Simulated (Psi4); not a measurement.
**CCl2 (dichloromethylene) at HSE06/def2-TZVPP**

What is the energy change on altering one bond length of CCl2 (dichloromethylene) at HSE06/def2-TZVPP? 

The results are computed with Psi4 1.11.

### 1 The molecule

The species is CCl2 (3 atoms), meant as a singlet with charge 0. SMILES: `Cl[C]Cl`. The coordinates come from a PBE0-D4/def2-TZVP relaxation.

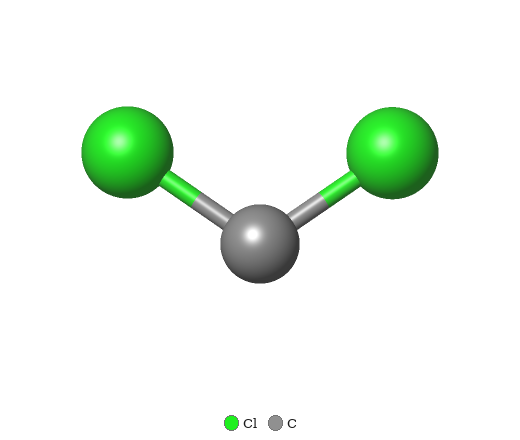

Viewed from a chosen angle; chlorine green, carbon grey.

### 2 Energy and gradient at HSE06/def2-TZVPP

File calc.inp:

```
memory 1600 MB

molecule {
  Cl     2.33702430    -0.62228681     1.21755054
  C     -0.43766057    -1.10567876    -0.35867002
  Cl    -1.89936373     1.72815454    -0.85888052
  units bohr
  symmetry c1
  no_reorient
  no_com
}

set {
  puream true
  e_convergence 1e-09
  d_convergence 1e-08
  scf_type pk
  dft_radial_points 99
  dft_spherical_points 590
}

gradient("hse06/def2-TZVPP")
```

Run with:

```sh
$ psi4 -n 1 calc.inp calc.out
```

calc.out:

```text
[...]
  Running in c1 symmetry.
[...]
  Nuclear repulsion =  118.034069041060604
[...]
  Multiplicity = 1
[...]
  Nalpha       = 20
  Nbeta        = 20
[...]
    Number of basis functions: 115
[...]
   @RKS iter   1:  -958.06501562572271   -5.27881e-02   3.52627e-03 DIIS/ADIIS
[...]
   @RKS iter  11:  -958.12761113400370   -4.20641e-12   6.38698e-09 DIIS
[...]
    Orbital Energies [Eh]
    ---------------------
    Doubly Occupied:
       1A   -101.743293     2A   -101.743287     3A    -10.363760
       4A     -9.561564     5A     -9.561555     6A     -7.292449
       7A     -7.292442     8A     -7.287851     9A     -7.287844
      10A     -7.284353    11A     -7.284346    12A     -0.951789
      13A     -0.869054    14A     -0.613836    15A     -0.474839
      16A     -0.421787    17A     -0.421577    18A     -0.355867
      19A     -0.332136    20A     -0.260702
[...]
  @RKS Final Energy:  -958.12761113400370
   => Energetics <=
    Nuclear Repulsion Energy =            118.0340690410606044
    One-Electron Energy =               -1555.9441910430764437
    Two-Electron Energy =                 526.8664905508968559
    DFT Exchange-Correlation Energy =     -47.0839796828846602
    Empirical Dispersion Energy =           0.0000000000000000
    VV10 Nonlocal Energy =                  0.0000000000000000
    Total Energy =                       -958.1276111340037005
[...]
 Multipole Moments:
 ------------------------------------------------------------------------------------
     Multipole            Electronic (a.u.)      Nuclear  (a.u.)        Total (a.u.)
 ------------------------------------------------------------------------------------
 L = 1.  Multiply by 2.5417464519 to convert [e a0] to [Debye]
 Dipole X            :         -4.6442746            4.8142663            0.1699917
 Dipole Y            :        -11.7363882           12.1656788            0.4292906
 Dipole Z            :         -3.8060796            3.9453702            0.1392906
 Magnitude           :                                                    0.4822753
[...]
  -Total Gradient:
     Atom            X                  Y                   Z
    ------   -----------------  -----------------  -----------------
       1       -0.000466729358     0.000150626936    -0.000240342914
       2        0.000082228273     0.000187501206     0.000065223127
       3        0.000391882461    -0.000319471163     0.000181169814
[...]
```

Wall time 40 s (1 thread of Intel Xeon Platinum 8375C at 2.90GHz (Ice Lake), shared host); peak memory 0.83 GiB.

### 3 The distorted shape at the same level

File calc.py:

```python
import psi4

psi4.set_memory('1600 MB')
psi4.set_num_threads(1)
psi4.set_output_file('ccl2.out', False)

geom = psi4.geometry("""
Cl     2.55630812    -1.04741472     1.29259157
C     -0.21837675    -1.53080666    -0.28362899
Cl    -1.89936373     1.72815454    -0.85888052
units bohr
symmetry c1
""")

psi4.set_options({
    'basis': 'def2-TZVPP',
    'puream': True,
    'e_convergence': 1e-09,
    'd_convergence': 1e-08,
    'scf_type': 'pk',
    'dft_radial_points': 99,
    'dft_spherical_points': 590,
})

result, w = psi4.gradient('hse06', return_wfn=True)
psi4.oeprop(w, 'DIPOLE', 'QUADRUPOLE', 'WIBERG_LOWDIN_INDICES')
print('gradient / Eh bohr^-1')
print(result.np.round(6))
print(f'energy = {w.energy():.10f} Eh')
```

Run with:

```sh
$ python calc.py
```

ccl2.out:

```text
[...]
  Running in c1 symmetry.
[...]
  Nuclear repulsion =  110.023871160046411
[...]
  Multiplicity = 1
[...]
  Nalpha       = 20
  Nbeta        = 20
[...]
    Number of basis functions: 115
[...]
   @RKS iter   1:  -958.06819555779566   -2.85911e-01   3.15177e-03 ADIIS/DIIS
[...]
   @RKS iter  11:  -958.11235756706378   -1.69393e-11   9.24123e-09 DIIS
[...]
    Orbital Energies [Eh]
    ---------------------
    Doubly Occupied:
       1A   -101.767172     2A   -101.715438     3A    -10.399758
       4A     -9.584775     5A     -9.531333     6A     -7.315401
       7A     -7.311211     8A     -7.307803     9A     -7.262661
      10A     -7.257156    11A     -7.254670    12A     -0.939455
      13A     -0.833868    14A     -0.621050    15A     -0.453209
      16A     -0.416024    17A     -0.411492    18A     -0.337391
      19A     -0.325674    20A     -0.283620
[...]
  @RKS Final Energy:  -958.11235756706378
   => Energetics <=
    Nuclear Repulsion Energy =            110.0238711600464114
    One-Electron Energy =               -1540.0873563538689268
    Two-Electron Energy =                 518.9697802154165629
    DFT Exchange-Correlation Energy =     -47.0186525886577442
    Empirical Dispersion Energy =           0.0000000000000000
    VV10 Nonlocal Energy =                  0.0000000000000000
    Total Energy =                       -958.1123575670637820
[...]
  -Total Gradient:
     Atom            X                  Y                   Z
    ------   -----------------  -----------------  -----------------
       1        0.016495651492    -0.002688385706    -0.000000000002
       2        0.011267979468    -0.039751844273     0.000000000002
       3       -0.027766003996     0.042452404570    -0.000000000001
[...]
 Multipole Moments:
 ------------------------------------------------------------------------------------
     Multipole            Electronic (a.u.)      Nuclear  (a.u.)        Total (a.u.)
 ------------------------------------------------------------------------------------
 L = 1.  Multiply by 2.5417464519 to convert [e a0] to [Debye]
 Dipole X            :          0.7539359           -0.1022008            0.6517350
 Dipole Y            :          0.2265498           -0.2666659           -0.0401162
 Dipole Z            :         -0.0000000           -0.0000000           -0.0000000
 Magnitude           :                                                    0.6529685
 L = 2.  Multiply by 1.3450342976 to convert [e a0^2] to [Debye ang]
 Quadrupole XX       :       -232.3912444          210.1670808          -22.2241637
 Quadrupole XY       :        109.2681867         -110.1775978           -0.9094111
[...]
```

On the terminal:

```text
gradient / Eh bohr^-1
[[ 0.016496 -0.002688 -0.      ]
 [ 0.011268 -0.039752  0.      ]
 [-0.027766  0.042452 -0.      ]]
energy = -958.1123575671 Eh
```

It took 38 s on 1 thread of Intel Xeon Platinum 8375C at 2.90GHz (Ice Lake), shared host; peak memory 0.82 GiB.

### 4 Results

Level: HSE06/def2-TZVPP.

| quantity | value |
| --- | --- |
| first shape: total energy | -958.12761 Eh |
| first shape: dipole moment | 1.23 D |
| first shape: HOMO energy | -7.09 eV |
| first shape: LUMO energy | -3.72 eV |
| first shape: HOMO–LUMO gap | 3.38 eV |
| first shape: largest force on an atom | 0.028 eV/Å |
| distorted shape: total energy | -958.11236 Eh |
| distorted shape: dipole moment | 1.66 D |
| distorted shape: HOMO energy | -7.72 eV |
| distorted shape: LUMO energy | -4.27 eV |
| distorted shape: HOMO–LUMO gap | 3.45 eV |
| distorted shape: largest force on an atom | 2.608 eV/Å |
| energy change with the C2–Cl3 bond stretched from 1.708 to 1.964 Å | 0.415 eV |

In words: With the C2–Cl3 bond stretched from 1.708 to 1.964 Å the energy rises by 0.42 eV (40.0 kJ/mol).
